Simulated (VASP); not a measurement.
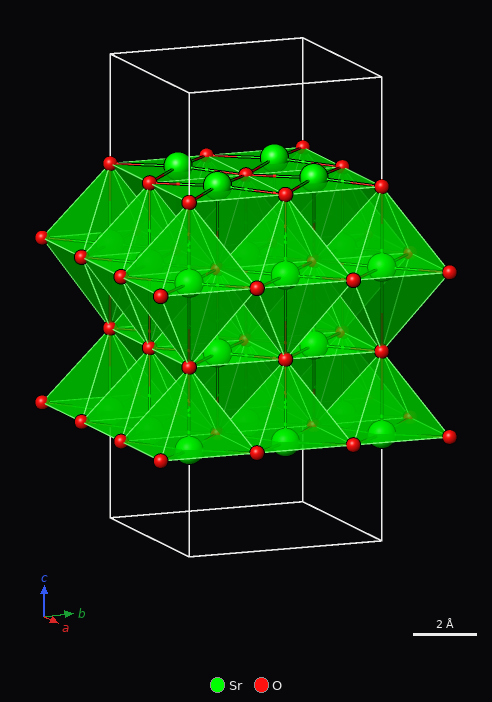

The structure (polyhedral view of the 2 × 2 repeat of the cell, with the vacuum cut short, seen slightly off an axis; polyhedra are completed across the faces of the cell).

**SrO: workfunction calculation (part 1 of 2)**

The run: workfunction calculation of SrO (slab, 8 atoms in the cell). Method and program: Kohn-Sham DFT of a periodic cell, PBE, VASP PAW PBE potentials, recommended, no spin polarisation (VASP 6.6.1).

### OSZICAR
```
N       E                     dE             d eps       ncg     rms          rms(c)
DAV:   1     0.349798259819E+03    0.34980E+03   -0.23352E+04  1484   0.833E+02
DAV:   2    -0.173830346165E+02   -0.36718E+03   -0.35607E+03  1492   0.280E+02
DAV:   3    -0.528619895766E+02   -0.35479E+02   -0.35289E+02  1564   0.760E+01
DAV:   4    -0.547429984402E+02   -0.18810E+01   -0.18778E+01  1832   0.168E+01
DAV:   5    -0.548633091082E+02   -0.12031E+00   -0.12029E+00  1662   0.269E+00    0.474E+01
DAV:   6    -0.485616336945E+02    0.63017E+01   -0.18319E+01  1318   0.180E+01    0.440E+01
DAV:   7    -0.475640010412E+02    0.99763E+00   -0.26429E+00  1562   0.711E+00    0.193E+01
DAV:   8    -0.470070055339E+02    0.55700E+00   -0.58679E-01  1338   0.466E+00    0.147E+00
DAV:   9    -0.469030495072E+02    0.10396E+00   -0.17689E-01  1596   0.192E+00    0.881E-01
DAV:  10    -0.468550229900E+02    0.48027E-01   -0.26733E-02  1476   0.860E-01    0.652E-01
DAV:  11    -0.468212557778E+02    0.33767E-01   -0.21585E-02  1502   0.691E-01    0.203E-01
DAV:  12    -0.468132165439E+02    0.80392E-02   -0.81022E-03  1588   0.371E-01    0.165E-01
DAV:  13    -0.468120552348E+02    0.11613E-02   -0.71554E-04  1588   0.135E-01    0.136E-01
DAV:  14    -0.468122281135E+02   -0.17288E-03   -0.66633E-04  1352   0.156E-01    0.708E-02
DAV:  15    -0.468111467799E+02    0.10813E-02   -0.91057E-04  1254   0.127E-01    0.570E-02
DAV:  16    -0.468126956898E+02   -0.15489E-02   -0.29519E-04  1468   0.607E-02    0.476E-02
DAV:  17    -0.468134397855E+02   -0.74410E-03   -0.63525E-05  1426   0.265E-02    0.322E-02
DAV:  18    -0.468147251618E+02   -0.12854E-02   -0.28145E-04  1222   0.408E-02    0.104E-02
DAV:  19    -0.468148914938E+02   -0.16633E-03   -0.26384E-05  1442   0.176E-02    0.498E-03
DAV:  20    -0.468149112159E+02   -0.19722E-04   -0.19045E-06   872   0.619E-03    0.411E-03
DAV:  21    -0.468149175269E+02   -0.63110E-05   -0.53829E-07   770   0.320E-03    0.993E-04
DAV:  22    -0.468149179315E+02   -0.40458E-06   -0.14145E-07   834   0.158E-03
   1 F= -.46814918E+02 E0= -.46814918E+02  d E =-.808226E-20
```

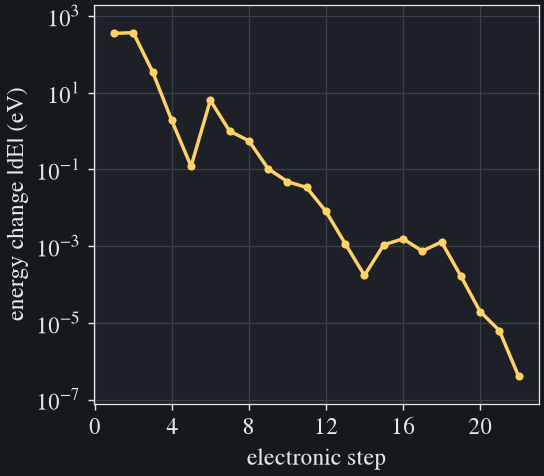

Convergence of the self-consistent field: energy change |dE| against the electronic step. It takes 22 electronic steps. The density is held fixed in the first few steps, and dE rises again when its update begins.

### Parts of OUTCAR
```
SYSTEM = SrO
   PREC = Accurate
   ENCUT = 230
   EDIFF = 1E-6
   ISMEAR = 0
   LREAL = .FALSE.
   LASPH = .TRUE.
   NELM = 100
   ISIF = 2
   GGA = PE

 ion  position               nearest neighbor table
   1  0.000  0.000  0.305-   5 2.37   5 2.37   5 2.37   5 2.37   6 2.73   2 3.63   2 3.63   2 3.63
                             2 3.63
   2  0.500  0.500  0.435-   6 2.37   6 2.37   6 2.37   6 2.37   5 2.65   7 2.76   3 3.62   3 3.62
                             3 3.62   3 3.62   1 3.63   1 3.63   1 3.63   1 3.63
   3  0.000  0.000  0.565-   7 2.37   7 2.37   7 2.37   7 2.37   8 2.65   6 2.76   2 3.62   2 3.62
                             2 3.62   2 3.62   4 3.63   4 3.63   4 3.63   4 3.63
   4  0.500  0.500  0.695-   8 2.37   8 2.37   8 2.37   8 2.37   7 2.73   3 3.63   3 3.63   3 3.63
                             3 3.63
   5  0.500  0.500  0.310-   1 2.37   1 2.37   1 2.37   1 2.37   2 2.65
   6  0.000  0.000  0.434-   2 2.37   2 2.37   2 2.37   2 2.37   1 2.73   3 2.76
   7  0.500  0.500  0.566-   3 2.37   3 2.37   3 2.37   3 2.37   4 2.73   2 2.76
   8  0.000  0.000  0.690-   4 2.37   4 2.37   4 2.37   4 2.37   3 2.65

  LATTYP: Found a simple tetragonal cell.
 ALAT       =     3.3509224800
 C/A-ratio  =     6.2992743419

  Lattice vectors:

 A1 = (   3.3509224800,   0.0000000000,   0.0000000000)
 A2 = (   0.0000000000,   3.3509224800,   0.0000000000)
 A3 = (   0.0000000000,   0.0000000000,  21.1083800000)

Analysis of symmetry for initial positions (statically):
=====================================================================
 Subroutine PRICEL returns:
 Original cell was already a primitive cell.

 Routine SETGRP: Setting up the symmetry group for a
 simple tetragonal supercell.

 Subroutine GETGRP returns: Found 16 space group operations
 (whereof  8 operations were pure point group operations)
 out of a pool of 16 trial point group operations.

The static configuration has the point symmetry C_4v.
 The point group associated with its full space group is D_4h.

Analysis of symmetry for dynamics (positions and initial velocities):
=====================================================================
 Subroutine PRICEL returns:
 Original cell was already a primitive cell.

 Routine SETGRP: Setting up the symmetry group for a
 simple tetragonal supercell.

 Subroutine GETGRP returns: Found 16 space group operations
 (whereof  8 operations were pure point group operations)
 out of a pool of 16 trial point group operations.

The dynamic configuration has the point symmetry C_4v.
 The point group associated with its full space group is D_4h.

 Subroutine INISYM returns: Found 16 space group operations
 (whereof  8 operations are pure point group operations),
 and found     1 'primitive' translations

----------------------------------------------------------------------------------------

                                     Primitive cell

  volume of cell :     237.0193

  direct lattice vectors                    reciprocal lattice vectors
     3.350922480  0.000000000  0.000000000     0.298425286  0.000000000  0.000000000
     0.000000000  3.350922480  0.000000000     0.000000000  0.298425286  0.000000000
     0.000000000  0.000000000 21.108380000     0.000000000  0.000000000  0.047374550

  length of vectors
     3.350922480  3.350922480 21.108380000     0.298425286  0.298425286  0.047374550

  position of ions in fractional coordinates (direct lattice)
     0.000000000  0.000000000  0.304630878
     0.500000000  0.500000000  0.435054804
     0.000000000  0.000000000  0.564945196
     0.500000000  0.500000000  0.695369122
     0.500000000  0.500000000  0.309531532
     0.000000000  0.000000000  0.434026374
     0.500000000  0.500000000  0.565973626
     0.000000000  0.000000000  0.690468468

  ion indices of the primitive-cell ions
   primitive index   ion index
                 1           1
                 2           2
                 3           3
                 4           4
                 5           5
                 6           6
                 7           7
                 8           8

----------------------------------------------------------------------------------------

 KPOINTS: Automatic mesh

Automatic generation of k-mesh.
 Grid dimensions read from file:
 generate k-points for:    8    8    1

 Generating k-lattice:

  Cartesian coordinates                     Fractional coordinates (reciprocal lattice)
     0.037303161  0.000000000  0.000000000     0.125000000  0.000000000  0.000000000
     0.000000000  0.037303161  0.000000000     0.000000000  0.125000000  0.000000000
     0.000000000  0.000000000  0.047374550     0.000000000  0.000000000  1.000000000

  Length of vectors
     0.037303161  0.037303161  0.047374550

  Shift w.r.t. Gamma in fractional coordinates (k-lattice)
     0.000000000  0.000000000  0.000000000

 Subroutine IBZKPT returns following result:
 ===========================================

 Found     15 irreducible k-points:

 Following reciprocal coordinates:
            Coordinates               Weight
  0.000000  0.000000  0.000000      1.000000
  0.125000  0.000000  0.000000      4.000000
  0.250000  0.000000  0.000000      4.000000
  0.375000  0.000000  0.000000      4.000000
  0.500000  0.000000  0.000000      2.000000
  0.125000  0.125000  0.000000      4.000000
  0.250000  0.125000  0.000000      8.000000
  0.375000  0.125000  0.000000      8.000000
  0.500000  0.125000  0.000000      4.000000
  0.250000  0.250000  0.000000      4.000000
  0.375000  0.250000  0.000000      8.000000
  0.500000  0.250000  0.000000      4.000000
  0.375000  0.375000  0.000000      4.000000
  0.500000  0.375000  0.000000      4.000000
  0.500000  0.500000  0.000000      1.000000
   k-points           NKPTS =     15   k-points in BZ     NKDIM =     15   number of bands    NBANDS=     38
   number of dos      NEDOS =    301   number of ions     NIONS =      8
   total plane-waves  NPLWV =  34992
   dimension x,y,z NGX =    18 NGY =   18 NGZ =  108
   dimension x,y,z NGXF=    36 NGYF=   36 NGZF=  216
   ions per type =               4   4
   NGX,Y,Z   is equivalent  to a cutoff of   8.93,  8.93,  8.51 a.u.
   NGXF,Y,Z  is equivalent  to a cutoff of  17.86, 17.86, 17.01 a.u.
 SYSTEM =  SrO
   PREC   = accura    normal or accurate (medium, high low for compatibility)
   ISTART =      0    job   : 0-new  1-cont  2-samecut
   ICHARG =      2    charge: 1-file 2-atom 10-const
   ISPIN  =      1    spin polarized calculation?
   LNONCOLLINEAR =      F non collinear calculations
   LSORBIT =      F    spin-orbit coupling
   LASPH  =      T    aspherical Exc in radial PAW
   ENCUT  =  230.0 eV  16.90 Ry    4.11 a.u.   4.14  4.14 26.10*2*pi/ulx,y,z
   NELM   =    100;   NELMIN=  2; NELMDL= -5     # of ELM steps
   EDIFF  = 0.1E-05   stopping-criterion for ELM
   LREAL  =      F    real-space projection
   EDIFFG = 0.1E-04   stopping-criterion for IOM
   NSW    =      0    number of steps for IOM
   IBRION =     -1    ionic relax: 0-MD 1-quasi-New 2-CG
   NFREE  =      0    steps in history (QN), initial steepest desc. (CG)
   ISIF   =      2    stress and relaxation
   ISYM   =      2    0-nonsym 1-usesym 2-fastsym
   POTIM  = 0.5000    time-step for ionic-motion
   TEBEG  =    0.0;   TEEND  =   0.0 temperature during run
   PSTRESS=    0.0 pullay stress
   NELECT =      64.0000    total number of electrons
   NUPDOWN=      -1.0000    fix difference up-down
   EMIN   =  10.00;   EMAX   =-10.00  energy-range for DOS
   EFERMI =   0.00;   METHOD = LEGACY
   ISMEAR =     0;   SIGMA  =   0.03  broadening in eV -4-tet -1-fermi 0-gaus
   EFERMI_NEDOS =   21; number of points for ismear=-14 and -15
   IALGO  =     38    algorithm
   IMIX   =      4    mixing-type and parameters
     AMIX     =   0.40;   BMIX     =  1.00
     AMIX_MAG =   1.60;   BMIX_MAG =  1.00
  volume/ion in A,a.u.               =      29.63       199.94
  Fermi-wavevector in a.u.,A,eV,Ry     =   1.058133  1.999581 15.233702  1.119645
  Thomas-Fermi vector in A             =   2.193431
   LORBIT       =      0    0 simple, 1 ext, 2 COOP (PROOUT), +10 PAW based schemes
   GGA     = PE    functional components
   LHFCALC =     F    Hartree Fock is set to
   AEXX    =    0.0000 exact exchange contribution
   IVDW    =     0    specifies the selected vdW correction
   LEPSILON=     F    determine dielectric tensor
   LRPA    =     F    only Hartree local field effects (RPA)
 non-spin polarized calculation
 Gauss-broadening in eV      SIGMA  =   0.03
  energy-cutoff  :      230.00
  volume of cell :      237.02
 maximum number of plane-waves:      1896
 NGX is ok and might be reduce to    18
   NGX =  9   NGY =  9   NGZ = 53

 number of electron      63.9999865 magnetization

 dipolmoment           0.000000      0.000000      0.000000 electrons x Angstroem

 Free energy of the ion-electron system (eV)
  ---------------------------------------------------
  ext. energy  EPLUGINS =         0.00000000
  ---------------------------------------------------
  free energy    TOTEN  =       -46.81491793 eV

  energy without entropy =      -46.81491793  energy(sigma->0) =      -46.81491793

 E-fermi :   0.1955     XC(G=0):  -6.1312     alpha+bet : -6.9581

 val. band max:        0.0088537313   @ k =   0.0000   0.0000   0.0000
 cond. band min:       1.5455508599   @ k =   0.0000   0.0000   0.0000
 fundamental gap:      1.5366971285
 Fermi energy:         0.1955305090
```

The VASP run behind this needed 24 s of wall time on 2 MPI ranks of AMD EPYC 9R45 (Zen 5). Command: `mpirun -np 2 vasp_std > vasp.out`. The host was shared with other jobs, which can slow a run.
